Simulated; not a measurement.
# Layer-resolved density of states of Na/Fe(100)

The density of states of Na/Fe(100), projected onto the atoms of each layer (PBE, 5 × 5 k-points in the plane). Symbols along the top name the layers, the dashed line is the Fermi level. The brightest or darkest 1 % of values share one colour.

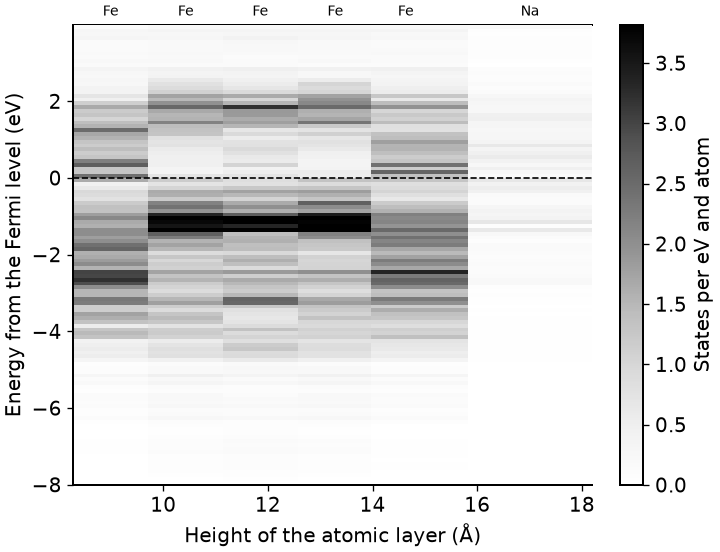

The filled Na states in this window gather around −1.1 eV: 51 % of them lie within 0.75 eV of it. Within 1 eV of the Fermi level the Fe layers at 9.0 and 14.6 Å have the most states, 1.41 per eV and atom, and the Na layer at 17.0 Å the fewest, 0.38. There is one Na atom to 16.5 Å² of surface. Na sits on the upper face alone, in hollows; whether it would rather sit elsewhere isn't told here. The lower face is bare.

Unless a measurement is named, the values are calculated.

Cost of the run (relaxation of atoms and DOS, PBE, spin-polarised, NaFe10, 22 atoms, k-mesh 5×5×1, cutoff 420 eV): 8.5 min of wall time on 4 threads of Arm Neoverse V1, shared host.
